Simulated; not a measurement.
# F on Ag(111): the work function

The potential energy of an electron, averaged over planes parallel to the surface, for a clean slab of Ag(111) and one with F on its upper face (PBE). Zero is each slab's Fermi level.

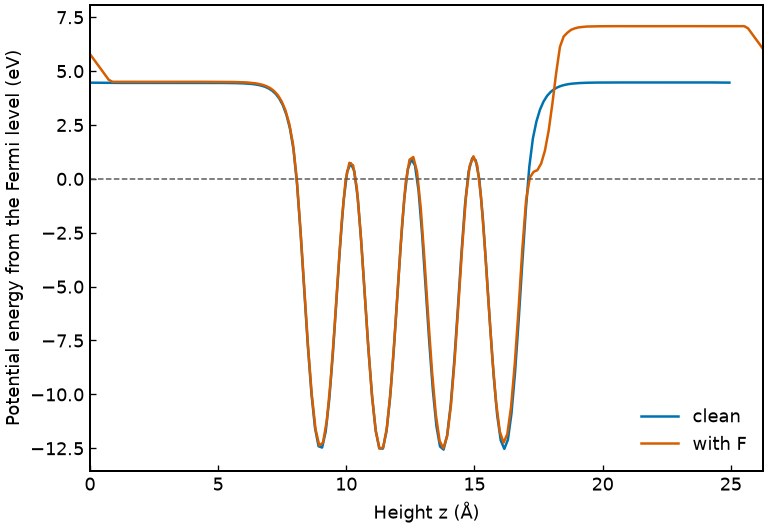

There is one F atom to 14.5 Å² of surface. F raises the work function of the covered face from 4.47 to 7.08 eV; the bare lower face of the same slab stays at 4.50 eV. A rise means that the layer carries a dipole with its negative end outwards, of 0.21 e Å for each adsorbate. The slopes at the cell's edges are the counter-step of the dipole correction.

Unless a measurement is named, the values are calculated.

Wall times of the underlying runs (PBE, cutoff 420 eV), all on 4 threads of Arm Neoverse V1, shared host:

| run | formula | atoms | k-mesh | wall time |
| --- | --- | --- | --- | --- |
| relaxation of atoms | Ag | 4 | 12×12×1 | 11 s |
| relaxation of atoms and DOS | Ag8F | 18 | 6×6×1 | 4.9 min |
